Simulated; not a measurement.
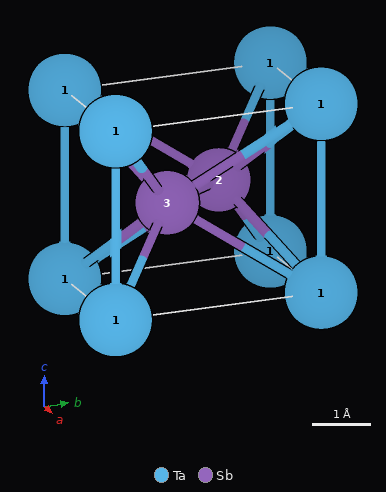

Figure 1. The input geometry (ball-and-stick view of the cell of the calculation, seen slightly off an axis; atoms are numbered from 1 in the order of the input).

**Single-point calculation of TaSb$_{2}$**

- system: TaSb$_{2}$ (P6/mmm, 3 atoms in the cell)
- method: DFT PBE, scalar-relativistic, plane waves, PAW, no spin polarisation

The structure was made by swapping elements on the sites of another compound; it need not be a known phase. It belongs to a series of runs on one base structure; here: TbCd2 type (P6/mmm, No. 191). Figures and captions count atoms from 1; the log counts them from 0 in places.

### The input
```yaml
crystal:
  lattice:
    - [4.7640322034, 0.0, 0.0]
    - [-2.3820161018, 4.1257729127, 0.0]
    - [0.0, 0.0, 3.3508497012]
  atoms:
    - { symbol: Ta, position: [0.0, 0.0, 0.0] }
    - { symbol: Sb, position: [0.3333333333, 0.6666666667, 0.5] }
    - { symbol: Sb, position: [0.6666666667, 0.3333333333, 0.5] }
basis:
  ecutwfc: 420
kpoints:
  mp_grid: { grid: [6, 6, 6] }
hamiltonian:
  xc: pbe
scf:
  occupations: { method: gaussian, width: 0.1 }
  lower_state_search: "off"
output:
  forces: true
  stress: true
  eigenvalues: true
```

Run on 1 thread of Arm Neoverse V2, 112 GiB of memory available, shared host.

Launch command:
```bash
dft run input.yaml --threads 1 --pin off --max-ram 2560MiB --backend cpu --events-out ev --progress --plain --runs-dir out
```

### Output
```
Engine: dft, aarch64-unknown-linux-gnu
Pseudopotentials: kind: paw
Pseudopotential: Ta, paw, valence charge 13, recommended cutoff 420 eV (normal), Ta.paw
Pseudopotential: Sb, paw, valence charge 15, recommended cutoff 420 eV (normal), Sb.paw
Functional definition: PBE
  parameter kappa = 0.804
  parameter beta = 0.06672455060314922
  exchange = pbe_x(kappa = kappa, mu = beta*pi^2/3)
  correlation = pbe_c(beta = beta)
Crystal: 3 atoms, lattice volume = 65.862 Å³
Basis set: ecut = 420 eV, 1277 PW (Γ), exchange–correlation on 64×64×48 points (8 copies of the dense FFT grid, shifted against one another)
Bands: 26, of which v1, the nominal top of the filled ones, is band 22 counted from 1 (21 counted from 0)
Symmetry: 24 space group operations
Space group: P6/mmm (ITA 191), of the structure as read, at distance tolerance 4.0e-5 Å
k-points: 28 of 216
Non-local potential: Ta, projectors of the file, l = 0: 3, l = 1: 2, l = 2: 2, l = 3: 1
Non-local potential: Sb, projectors of the file, l = 0: 2, l = 1: 2, l = 2: 2, l = 3: 2
PAW form: soft (Blöchl's): semilocal exchange-correlation on the pseudo side does not see the compensation charge
PAW one-centre angular grid: Ta, 590 points (default); XC on 64 Gauss nodes
PAW one-centre angular grid: Sb, 590 points (default); XC on 64 Gauss nodes
Initial density: superposition of atomic densities (neutral atoms: chi_scale 0, normalization atom), corrected by the library's trained network
Initial wavefunctions: pseudopotential atomic-orbital guess
Functional: x = pbe(κ = 0.804, μ = 0.2195149727645171), c = pbe(β = 0.06672455060314922)
SCF iter   1: F=—  HF=-22898.307938 eV  |F-HF|=—  |Δ(HF+E_count)|=         —  Δρ=4.62e-3  dr2=1.66e-2  ethr=1.77e-3  ⟨swp⟩=5.7  Hψ=3441  notcnv=0
preconditioner: auto → Kerker (q_TF=auto, 2.541 Å⁻¹)  [metal: Δε(μ)=0.022 eV  Ē_g=6.609 eV  σ=0.100 eV  W_gap=0.12  n_scr=20 (ndim 8)  ℏωp=17.7 eV  f_vac=0.000  D(μ)=3.94/eV (n_scr^D=44)]
SCF iter   2: F=—  HF=-22898.306411 eV  |F-HF|=—  |Δ(HF+E_count)|=   1.53e-3  Δρ=2.65e-3  dr2=3.60e-3  ethr=3.87e-5  ⟨swp⟩=1.2  Hψ=962  notcnv=0
SCF iter   3: F=—  HF=-22898.306355 eV  |F-HF|=—  |Δ(HF+E_count)|=   5.62e-5  Δρ=7.55e-4  dr2=4.16e-4  ethr=8.37e-6  ⟨swp⟩=1.7  Hψ=763  notcnv=0
SCF iter   4: F=—  HF=-22898.306311 eV  |F-HF|=—  |Δ(HF+E_count)|=   4.36e-5  Δρ=1.38e-4  dr2=1.14e-5  ethr=9.68e-7  ⟨swp⟩=2.1  Hψ=922  notcnv=0
SCF iter   5: F=—  HF=-22898.306310 eV  |F-HF|=—  |Δ(HF+E_count)|=   1.13e-6  Δρ=3.20e-5  dr2=6.40e-7  ethr=2.65e-8  ⟨swp⟩=2.0  Hψ=931  notcnv=0
SCF iter   6: F=-22898.306310 eV  HF=-22898.306310 eV  |F-HF|=1.33e-8  |Δ(HF+E_count)|=   6.70e-8  Δρ=7.55e-6  dr2=4.32e-8  ethr=2.33e-10  ⟨swp⟩=6.5  Hψ=3221  notcnv=0
SCF 1 converged in 6 iterations: F = -22898.306310 eV  dr2 = 4.32e-8
  greatest PAW one-centre occupation: 0.999 electrons in one spin orbital (limit 2), on the Ta atom at site 0 (counted from 0), in its partial waves of l = 0
SCF converged after 6 iterations
Free energy (F): -22898.306310 eV
Harris-Foulkes:  -22898.306310 eV  (|F-HF|=1.33e-8)
Internal energy: -22898.286317 eV  (E = F + TS)
E sigma→0 (E₀):  -22898.296314 eV
Entropy (-TS):   -0.019993 eV (-6.664 meV/atom)
Fermi energy:    15.393196 eV
--- Per-component energies (eV) ---
  E_band       = -344.045006
  E_kinetic    = 783.583712
  E_local      = -3280.485822  (includes V_loc(G=0)·N_el)
  E_nonlocal   = 740.535067
  E_hartree    = 1457.070140
  E_xc         = -496.731320
  E_vxc        = -398.580323  (∫ρ·V_xc dr)
  E_paw        = -17548.228406  (= ΣΔE_a)
  E_vpaw       = -1103.245964  (= ΣTr[D̂ρ^β])
  E_aug_tail   = 0.000141  (compensation charges beyond the density's cutoff)
  E_ewald      = -4554.029829
  E_smearing   = -0.019993  (= −TS)
  E_closure    = 0.000000  (closes the sum)
  Σ components = -22898.306310   (vs F -22898.306310, Δ=0.00e0)
--- Forces (eV/Å), atoms counted from 1 ---
  atom   1  Ta    -0.00000000     0.00000000     0.00000000
  atom   2  Sb     0.00000000     0.00000000     0.00000000
  atom   3  Sb    -0.00000000    -0.00000000     0.00000000
  max |Σ_I F_I| component: 7.40e-17 eV/Å
--- Stress (GPa, compression-positive) ---
       14.357442      -0.000000       0.000000
        0.000000      14.357442       0.000000
        0.000000       0.000000      -6.809328
  P = ⅓ Tr σ = 7.3019 GPa (73.019 kbar)
--- Band table (eV; the first three rows and the last of 28) ---
  k-point 0: bands = ["-53.1997", "-19.6738", "-19.6738", "-19.5518", "-14.0534", "-14.0534", "-14.0341", "-13.9340", "-13.9340", "-13.8944", "-13.8944", "-13.8234", "-13.8234", "-13.8222", "1.6682", "8.9599", "10.1166", "10.1166", "13.0400", "14.2851", "14.2851", "15.5409", "16.5434", "16.5434", "17.0503", "18.0020"]
  k-point 1: bands = ["-53.1982", "-19.6694", "-19.6694", "-19.5941", "-14.0528", "-14.0528", "-14.0165", "-13.9410", "-13.9410", "-13.8948", "-13.8948", "-13.8275", "-13.8275", "-13.8031", "2.0079", "9.2903", "10.4560", "10.4560", "12.3640", "13.7056", "13.7056", "14.1551", "17.3519", "17.3519", "17.3520", "17.3520"]
  k-point 2: bands = ["-53.1954", "-19.6778", "-19.6607", "-19.6607", "-14.0517", "-14.0517", "-13.9812", "-13.9549", "-13.9549", "-13.8956", "-13.8956", "-13.8355", "-13.8355", "-13.7646", "2.9003", "9.5221", "10.2120", "11.3852", "11.3852", "12.9480", "12.9480", "15.7516", "15.7516", "16.0414", "16.1290", "18.9456"]
  k-point 27: bands = ["-53.1939", "-19.7182", "-19.6589", "-19.6589", "-14.1743", "-14.0426", "-14.0426", "-13.9773", "-13.9002", "-13.9002", "-13.8271", "-13.7831", "-13.7831", "-13.7612", "5.4951", "5.4951", "10.0341", "10.6201", "10.6201", "13.8178", "14.7037", "14.7037", "16.4172", "16.4172", "19.1518", "19.2225"]
```

### Summary

| quantity | value |
| --- | --- |
| outcome | converged |
| space group (tolerance 0.01 Å) | P6/mmm (191) |
| electrons treated | 43 |
| free energy | −22898.3063 eV |
| Fermi energy | 15.393 eV |
| gap on the k-point mesh | none (metallic) |
| pressure | 7.30 GPa |
| largest force (length of the vector) | under 0.001 eV/Å |
| wall time | 3 s |
| peak memory | 0.34 GiB |

### Remarks

Spin–orbit coupling is left out, which matters for Ta.
